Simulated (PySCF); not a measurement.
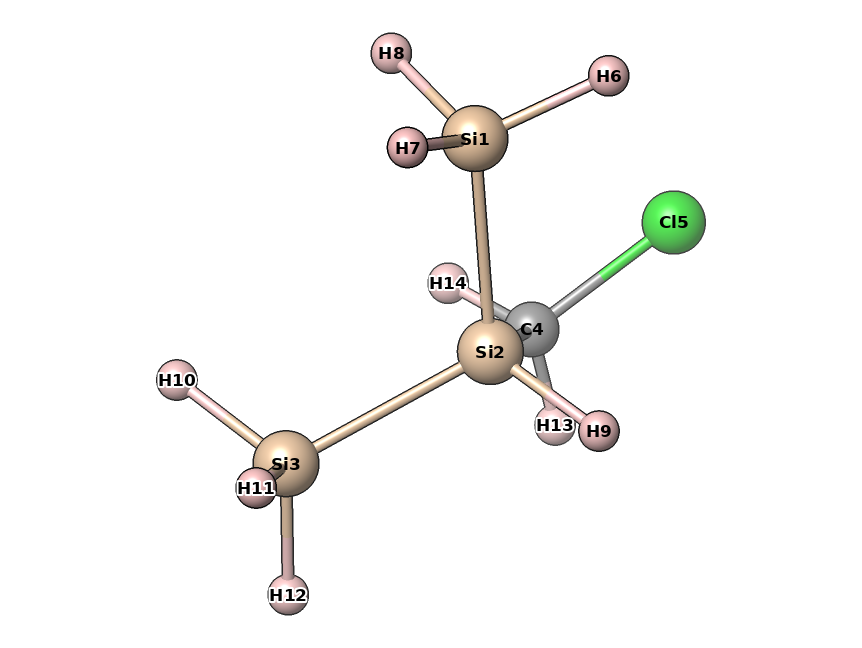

C4 lies behind Si2. The molecule seen a little off the Si2–C4 bond, Si2 in front. Atoms fade into the background with distance from the viewer. Computed geometry: PBE0-D3(BJ)/def2-SVP optimisation. No frequency run is at hand to confirm it as a minimum.

**What is the torsion angle Si1–Si2–C4–Cl5? The sign is positive where the front bond must turn clockwise to cover the back bond.**

52°, synclinal (gauche). The bonds about Si2–C4 are staggered.

Time and hardware: the PBE0-D3(BJ)/def2-SVP geometry optimisation behind this (14 atoms in its input) took 70 s of wall time on one thread (processor not recorded).
